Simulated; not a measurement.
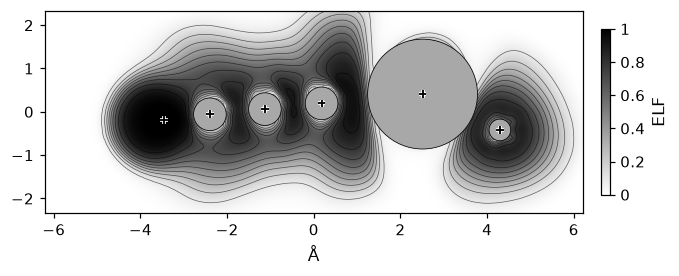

The ELF on a plane through atoms (crosses mark nuclei in the plane; grey discs cover the cores).

These are results of isolated molecule in a Gaussian basis; Kohn-Sham density functional theory, functional PBE0, not measurements.

Candidates:
A. AlBSe2
B. C3HCaF (triplet)
C. C3H8LiSi (charge +1)

> Which system is this?

Candidate B: C3HCaF on the molecular plane, which holds C, Ca, F and H. C–C (1.28 Å): the ELF peaks at about 0.90 between the atoms (a multiple bond). Ca–F (1.97 Å): the ELF is about 0.15 at the midpoint; an ionic contact with no shared pair.

Time and hardware: 3 timed runs behind this took 9 to 16 s of wall time each, on 1 to 2 threads of Arm Neoverse N1 or Intel Xeon 6975P-C (Granite Rapids). Shared hosts; development build.
